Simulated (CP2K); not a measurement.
# A workflow on C2H2ClN (SMILES N=C=CCl), part 2 of 3

CP2K 2026.2. Earlier steps stand in the parts before.

**5. A geometry optimisation at GFN0-xTB (held atoms (4, 3), held value 3.0488 angstrom, restraint k 0.5 a.u.) (run 4)**

Contents of job.inp:

```
&GLOBAL
  PROJECT_NAME job
  RUN_TYPE GEO_OPT
  PRINT_LEVEL LOW
&END GLOBAL

&FORCE_EVAL
  METHOD QS
  &DFT
    &QS
      METHOD XTB
      EPS_DEFAULT 1.0E-10
      &XTB
        GFN_TYPE 0
        CHECK_ATOMIC_CHARGES F
      &END XTB
    &END QS
    &POISSON
      PERIODIC NONE
      POISSON_SOLVER ANALYTIC
    &END POISSON
    &SCF
      SCF_GUESS ATOMIC
      EPS_SCF 1.0E-07
      MAX_SCF 150
      ADDED_MOS 4
      &DIAGONALIZATION
        ALGORITHM STANDARD
      &END DIAGONALIZATION
      &MIXING
        METHOD DIRECT_P_MIXING
        ALPHA 0.4
      &END MIXING
      &SMEAR ON
        METHOD FERMI_DIRAC
        ELECTRONIC_TEMPERATURE [K] 300
      &END SMEAR
    &END SCF
    &PRINT
      &MOMENTS
        PERIODIC F
        REFERENCE COM
        MAX_MOMENT 1
      &END MOMENTS
      &MULLIKEN OFF
      &END MULLIKEN
      &HIRSHFELD OFF
      &END HIRSHFELD
    &END PRINT
  &END DFT
  &SUBSYS
    &CELL
      ABC 18 19.5 19.9
      PERIODIC NONE
    &END CELL
    &COORD
      UNIT bohr
      N      2.2512647     2.8138079    -3.2793684
      C      1.2939106     2.4821609    -1.2285053
      C      0.6271774     1.9852574     1.0812314
      Cl    -1.5605736    -3.1489073     2.5122397
      H      1.2882792     3.5520105    -4.7578712
      H      0.7879742     3.3174010     2.6058435
    &END COORD
    &TOPOLOGY
      &CENTER_COORDINATES
      &END CENTER_COORDINATES
    &END TOPOLOGY
    &COLVAR
      &DISTANCE
        ATOMS 4 3
      &END DISTANCE
    &END COLVAR
  &END SUBSYS
&END FORCE_EVAL

&MOTION
  &GEO_OPT
    OPTIMIZER LBFGS
    MAX_ITER 100
    MAX_FORCE 0.001
    RMS_FORCE 6.7E-04
  &END GEO_OPT
  &CONSTRAINT
    &COLLECTIVE
      COLVAR 1
      INTERMOLECULAR T
      TARGET [angstrom] 3.0488
      &RESTRAINT
        K 0.5
      &END RESTRAINT
    &END COLLECTIVE
  &END CONSTRAINT
  &PRINT
    &TRAJECTORY
      &EACH
        GEO_OPT 1
      &END EACH
    &END TRAJECTORY
    &FORCES ON
      &EACH
        GEO_OPT 1
      &END EACH
    &END FORCES
    &RESTART OFF
    &END RESTART
    &RESTART_HISTORY OFF
    &END RESTART_HISTORY
  &END PRINT
&END MOTION
```

The run is started by

```bash
OMP_NUM_THREADS=1 cp2k.psmp -i job.inp > job.out 2>&1
```

The log of the run:

```text
CP2K| version string:                                       CP2K version 2026.2
 CP2K| Input file name                                                   job.inp

 GLOBAL| Basis set file name                                           BASIS_SET
 GLOBAL| Potential file name                                           POTENTIAL
 GLOBAL| Coordinate file name                                      __STD_INPUT__
 GLOBAL| Method name                                                        CP2K
 GLOBAL| Project name                                                        job
 GLOBAL| Run type                                                        GEO_OPT
 GLOBAL| FFT library                                                       FFTW3
 GLOBAL| Diagonalization library                                       ScaLAPACK
 GLOBAL| Global print level                                                  LOW
 GLOBAL| Total number of message passing processes                             1
 GLOBAL| Number of threads for this process                                    1
 GLOBAL| CPU model name                          AMD EPYC 7R43 64-Core Processor

          ----------------------------------------------------------------------
 COLVARS| COLVAR INPUT INDEX:        1
 COLVARS| BOND          >>> ATOMS:                                     4       3
          ----------------------------------------------------------------------
 RESTRAINT| Active restraint on COLLECTIVE section Nr.     1. K [a.u.]= 0.500000

 GENERATE|  Preliminary Number of Bonds generated:                             0
 GENERATE|  Achieved consistency in connectivity generation.

 TOTAL NUMBERS AND MAXIMUM NUMBERS

  Total number of            - Atomic kinds:                                   4
                             - Atoms:                                          6
                             - Shell sets:                                    13
                             - Shells:                                        13
                             - Primitive Cartesian functions:                 86
                             - Cartesian basis functions:                     26
                             - Spherical basis functions:                     25

  Maximum angular momentum of the orbital basis functions:                     2
                        added MOs                                         4    0
                        --------------------------------------------------------
                        Smear method:                                FERMI_DIRAC
                        Electronic temperature [K]:                        300.0
                        Electronic temperature [a.u.]:                  9.50E-04
                        Accuracy threshold:                             1.00E-10
                        --------------------------------------------------------
                        No outer SCF

 *******************************************************************************
 ***                     STARTING GEOMETRY OPTIMIZATION                      ***
 ***                                 L-BFGS                                  ***
 *******************************************************************************

 L-BFGS| RUNNING THE L-BFGS-B CODE
 L-BFGS| Machine precision = 2.220D-16

 L-BFGS| N =           18    M =            5
 L-BFGS| This problem is unconstrained.

 L-BFGS| At X0         0 variables are exactly at the bounds

 --------------------------
 OPTIMIZATION STEP:      1
 --------------------------
 EEQ| Molecular solver time[s]                                             0.000

 Extrapolation method: initial_guess

 Number of electrons:                                                         22
 Number of occupied orbitals:                                                 12
 Number of molecular orbitals:                                                15

 Number of orbital functions:                                                 25
 Number of independent orbital functions:                                     25

 Diagonalization                       Time:      0.00            -12.4005367202
  Core Hamiltonian energy:                                    -12.46622776018362
  Repulsive potential energy:                                   0.14859968154670
  SRB Correction energy:                                       -0.01102163074479
  Charge equilibration energy:                                 -0.08178986769743
  Dispersion energy:                                           -0.00111877388686
  Electronic entropic energy:                                  -0.00103242819428
  Fermi energy:                                                -0.40856688347077

  Total energy:                                               -12.40053672022121

 TB_DIPOLE| Dipole type                                             non-periodic
 TB_DIPOLE| Ref. Point [Bohr]      16.68036420      18.06903002      20.39795305
 TB_DIPOLE| Moment [a.u.]           2.23423377       5.06745138      -2.83899385
 TB_DIPOLE| Moment [Debye]          5.67885525      12.88017542      -7.21600191
 TB_DIPOLE| Derivative [a.u.]       0.00000000       0.00000000       0.00000000
 EEQ| Molecular solver time[s]                                             0.000
 EEQ| Molecular solver time[s]                                             0.000

 ENERGY| Total FORCE_EVAL ( QS ) energy [hartree]            -12.401569148415156

 L-BFGS| At iterate    0    f= -1.24016D+01    |proj g|=  4.51334D-02
 EEQ| Molecular solver time[s]                                             0.000

 Extrapolation method: ASPC

[... 13 lines left out ...]
  Electronic entropic energy:                                  -0.00000005811871
[... 29 lines left out ...]
  Dispersion energy:                                           -0.00111988877373
[... 30 lines left out ...]
 OPT| Convergence limit for RMS step size                           0.0015000000
[... 33 lines left out ...]
  Fermi energy:                                                -0.41058939305770
[... 32 lines left out ...]
 OPT| Convergence limit for maximum gradient                        0.0010000000
[... 33 lines left out ...]
 TB_DIPOLE| Dipole type                                             non-periodic
[... 32 lines left out ...]
 OPT| Convergence limit for RMS gradient                            0.0006700000
[... 31 lines left out ...]
 TB_DIPOLE| Moment [a.u.]           2.28813819       5.03935879      -3.04805373
[... 29 lines left out ...]
 TB_DIPOLE| Ref. Point [Bohr]      16.71203227      18.16999702      20.35513147
[... 32 lines left out ...]
 OPT| RMS gradient is converged                                               NO
[... 31 lines left out ...]
 TB_DIPOLE| Moment [Debye]          5.88894406      12.97548758      -7.82155680
[... 50 lines left out ...]
  Repulsive potential energy:                                   0.16093649573092
[... 23 lines left out ...]
 OPT| Total energy [hartree]                                      -12.4243205399
[... 40 lines left out ...]
  Charge equilibration energy:                                 -0.08771563921687
[... 28 lines left out ...]
 OPT| Maximum step size is converged                                          NO
[... 35 lines left out ...]
  Electronic entropic energy:                                  -0.00000004131253
[... 30 lines left out ...]
 OPT| RMS step size is converged                                              NO
[... 34 lines left out ...]
  Total energy:                                               -12.42799541131446
[... 31 lines left out ...]
 OPT| Maximum gradient is converged                                           NO
[... 33 lines left out ...]
 TB_DIPOLE| Ref. Point [Bohr]      16.74445246      18.30085411      20.32671199
[... 32 lines left out ...]
 OPT| RMS gradient is converged                                               NO
[... 31 lines left out ...]
 TB_DIPOLE| Moment [Debye]          5.61555266      12.97997343      -7.85583453
[... 50 lines left out ...]
  Repulsive potential energy:                                   0.16367747492028
[... 23 lines left out ...]
 OPT| Total energy [hartree]                                      -12.4296302451
[... 40 lines left out ...]
  Charge equilibration energy:                                 -0.08700465921200
[... 28 lines left out ...]
 OPT| Maximum step size is converged                                          NO
[... 35 lines left out ...]
  Electronic entropic energy:                                  -0.00000000383839
[... 30 lines left out ...]
 OPT| RMS step size is converged                                              NO
[... 34 lines left out ...]
  Total energy:                                               -12.43059110436338
[... 31 lines left out ...]
 OPT| Maximum gradient is converged                                           NO
[... 33 lines left out ...]
 TB_DIPOLE| Ref. Point [Bohr]      16.76655365      18.38640830      20.31241272
[... 32 lines left out ...]
 OPT| RMS gradient is converged                                               NO
[... 31 lines left out ...]
 TB_DIPOLE| Moment [Debye]          5.51049469      12.88195547      -7.70012087
[... 50 lines left out ...]
  Repulsive potential energy:                                   0.16434014395084
[... 23 lines left out ...]
 OPT| Total energy [hartree]                                      -12.4309229733
[... 40 lines left out ...]
  Charge equilibration energy:                                 -0.08824834592001
[... 28 lines left out ...]
 OPT| Maximum step size is converged                                          NO
[... 35 lines left out ...]
  Electronic entropic energy:                                  -0.00000005003440
[... 30 lines left out ...]
 OPT| RMS step size is converged                                              NO
[... 34 lines left out ...]
  Total energy:                                               -12.43124270431544
[... 31 lines left out ...]
 OPT| Maximum gradient is converged                                           NO
[... 33 lines left out ...]
 TB_DIPOLE| Ref. Point [Bohr]      16.76863298      18.39765589      20.31129020
[... 32 lines left out ...]
 OPT| RMS gradient is converged                                              YES
[... 14 lines left out ...]
 Number of orbital functions:                                                 25
 Number of independent orbital functions:                                     25

 Diagonalization                       Time:      0.00            -12.4312437431
  Core Hamiltonian energy:                                    -12.50591977623748
  Repulsive potential energy:                                   0.16466658276109
  SRB Correction energy:                                       -0.01092246015451
  Charge equilibration energy:                                 -0.08882468898898
  Dispersion energy:                                           -0.00116579769460
  Electronic entropic energy:                                  -0.00000006101652
  Fermi energy:                                                -0.40497679745058

  Total energy:                                               -12.43124374310062

 TB_DIPOLE| Dipole type                                             non-periodic
 TB_DIPOLE| Ref. Point [Bohr]      16.76860746      18.39762115      20.31116856
 TB_DIPOLE| Moment [a.u.]           2.17737707       5.08476035      -3.00698644
 TB_DIPOLE| Moment [Debye]          5.53433997      12.92417045      -7.64299645
 TB_DIPOLE| Derivative [a.u.]       0.00000000       0.00000000       0.00000000
 EEQ| Molecular solver time[s]                                             0.000
 EEQ| Molecular solver time[s]                                             0.000

 ENERGY| Total FORCE_EVAL ( QS ) energy [hartree]            -12.431241794643039

 L-BFGS| At iterate   23    f= -1.24312D+01    |proj g|=  5.86618D-04

 OPT| **************************************************************************
 OPT| Step number                                                             23
 OPT| Optimization method                                                  LBFGS
 OPT| Total energy [hartree]                                      -12.4312417946
 OPT| Effective energy change [hartree]                            -0.0000015438
 OPT| Decrease in energy                                                     YES
 OPT| Used time [s]                                                        0.012
 OPT|
 OPT| Maximum step size                                             0.0014136687
 OPT| Convergence limit for maximum step size                       0.0030000000
 OPT| Maximum step size is converged                                         YES
 OPT|
 OPT| RMS step size                                                 0.0006167952
 OPT| Convergence limit for RMS step size                           0.0015000000
 OPT| RMS step size is converged                                             YES
 OPT|
 OPT| Maximum gradient                                              0.0005866177
 OPT| Convergence limit for maximum gradient                        0.0010000000
 OPT| Maximum gradient is converged                                          YES
 OPT|
 OPT| RMS gradient                                                  0.0003072394
 OPT| Convergence limit for RMS gradient                            0.0006700000
 OPT| RMS gradient is converged                                              YES
 OPT| **************************************************************************
 OPT| Estimated peak process memory after this step [MiB]                    190

 *******************************************************************************
 ***                    GEOMETRY OPTIMIZATION COMPLETED                      ***
 *******************************************************************************

 write_final_structure: Optimization converged, writing XYZ file gladly:
  job-FINAL-1_23.xyz

 write_final_structure: Optimization converged, writing CIF file gladly:
  job-FINAL-1_23.cif

 write_final_structure: Done!

                    Reevaluating energy at the minimum
 EEQ| Molecular solver time[s]                                             0.000

 Extrapolation method: ASPC

 Number of electrons:                                                         22
 Number of occupied orbitals:                                                 12
 Number of molecular orbitals:                                                15

 Number of orbital functions:                                                 25
 Number of independent orbital functions:                                     25

 Diagonalization                       Time:      0.00            -12.4312437412
  Core Hamiltonian energy:                                    -12.50591977623748
  Repulsive potential energy:                                   0.16466658276109
  SRB Correction energy:                                       -0.01092246015451
  Charge equilibration energy:                                 -0.08882468898898
  Dispersion energy:                                           -0.00116579769460
  Electronic entropic energy:                                  -0.00000006101652
  Fermi energy:                                                -0.40497679745058

  Total energy:                                               -12.43124374117648

 TB_DIPOLE| Dipole type                                             non-periodic
 TB_DIPOLE| Ref. Point [Bohr]      16.76860746      18.39762115      20.31116856
 TB_DIPOLE| Moment [a.u.]           2.17737707       5.08476035      -3.00698644
 TB_DIPOLE| Moment [Debye]          5.53433997      12.92417045      -7.64299645
 TB_DIPOLE| Derivative [a.u.]       0.00000000       0.00000000       0.00000000

 ENERGY| Total FORCE_EVAL ( QS ) energy [hartree]            -12.431241794643039

 MEMORY| Estimated peak process memory [MiB]                                 190

 -------------------------------------------------------------------------------
 -                                                                             -
 -                                T I M I N G                                  -
 -                                                                             -
 -------------------------------------------------------------------------------
 SUBROUTINE                       CALLS  ASD         SELF TIME        TOTAL TIME
                                MAXIMUM       AVERAGE  MAXIMUM  AVERAGE  MAXIMUM
 CP2K                                 1  1.0    0.005    0.005    0.346    0.346
 cp_geo_opt                           1  2.0    0.000    0.000    0.326    0.326
 geoopt_lbfgs                         1  3.0    0.001    0.001    0.326    0.326
 cp_opt_gopt_step                    23  4.0    0.005    0.005    0.315    0.315
 cp_eval_at                          27  5.0    0.004    0.004    0.313    0.313
 qs_forces                           26  6.0    0.002    0.002    0.299    0.299
 qs_energies                         27  6.9    0.001    0.001    0.264    0.264
 init_scf_run                        27  7.9    0.000    0.000    0.147    0.147
 scf_env_initial_rho_setup           27  8.9    0.000    0.000    0.138    0.138
 wfi_extrapolate                     27  9.9    0.002    0.002    0.136    0.136
 dbcsr_multiply_generic             200 12.8    0.006    0.006    0.103    0.103
 cp_dbcsr_sm_fm_multiply            120 11.3    0.002    0.002    0.086    0.086
 cp_dbcsr_plus_fm_fm_t               80 11.0    0.001    0.001    0.073    0.073
 build_gfn0_xtb_matrices             53  8.0    0.047    0.047    0.063    0.063
 make_m2s                           400 13.8    0.003    0.003    0.052    0.052
 -------------------------------------------------------------------------------

 -------------------------------------------------------------------------------
```

It took 1.6 s on 1 thread of AMD EPYC 7R43 (Zen 3), shared host; peak memory 0.18 GiB.

Steps, from the record of the run:

```
step  energy from the first frame kept (eV)
   1                                 0.0000
   2                                -0.1018
   3                                -0.2664
   4                                -0.4618
   5                                -0.4858
   6                                -0.5236
   7                                -0.5353
   8                                -0.5796
   9                                -0.6235
  10                                -0.6443
  11                                -0.6605
  12                                -0.6681
  13                                -0.6759
  14                                -0.6841
  15                                -0.6933
  16                                -0.6961
  17                                -0.7012
  18                                -0.7033
  19                                -0.7088
  20                                -0.7111
  21                                -0.7115
  22                                -0.7119
  23                                -0.7120
  24                                -0.7120
```

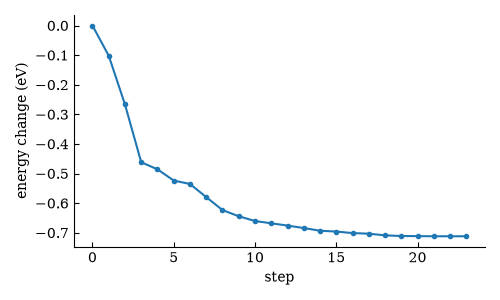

Energy along the run.

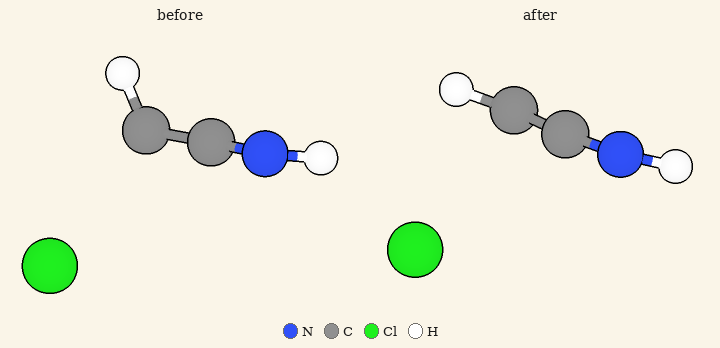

Before and after, at one scale.

After the run. Bond lengths: N1–C2 1.208 Å, C2–C3 1.273 Å, N1–H5 1.000 Å, C3–H6 1.061 Å. Angles: N1–C2–C3 172.1°, C2–N1–H5 131.3°, C2–C3–H6 147.0°. A long bond or contact: C3–Cl4 3.048 Å.

(Part 2 of 3 ends here.)
